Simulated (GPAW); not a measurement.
# Band structure of BaO

A single layer of BaO with a hexagonal cell, flat, with a = 4.234 Å in the plane. The bands below were taken from an LDA calculation by GPAW (a plane-wave cutoff of 600 eV). Dots are the computed points. Zero is the top of the valence band.

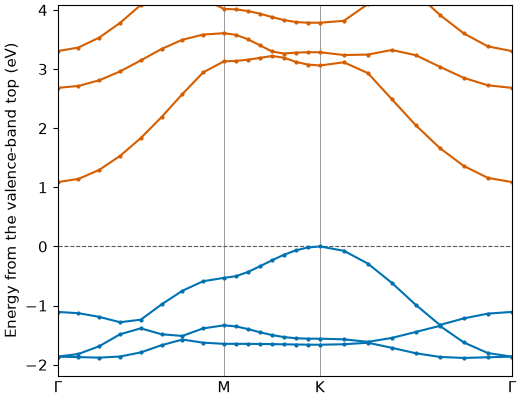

Along this path the valence-band top lies at K and the conduction-band bottom at Γ. The gap between them is 1.09 eV and indirect; the smallest vertical gap is 2.20 eV, at Γ. The uppermost set of filled bands, three in number, spans 1.9 eV on these lines. LDA as a rule gives too small a gap, so the measured one is probably larger. The run leaves out spin–orbit coupling, which splits some of these bands by up to a few tenths of an eV.

| point | highest filled (eV) | lowest empty (eV) | difference (eV) |
| --- | --- | --- | --- |
| Γ | −1.11 | 1.09 | 2.20 |
| M | −0.53 | 3.13 | 3.66 |
| K | 0.00 | 3.06 | 3.06 |

Measured cost of this study's runs, whether or not they are used above (GPAW, LDA, BaO, 2 atoms, cutoff 600 eV), all on 4 MPI ranks of Arm Neoverse V1, shared host:

| run | k-mesh | wall time |
| --- | --- | --- |
| SCF | 9×9×1 | 8.6 s |
| bands | – | 14 s |

Each time is that of one step. Some steps read the files of earlier runs, which need not all be listed here.
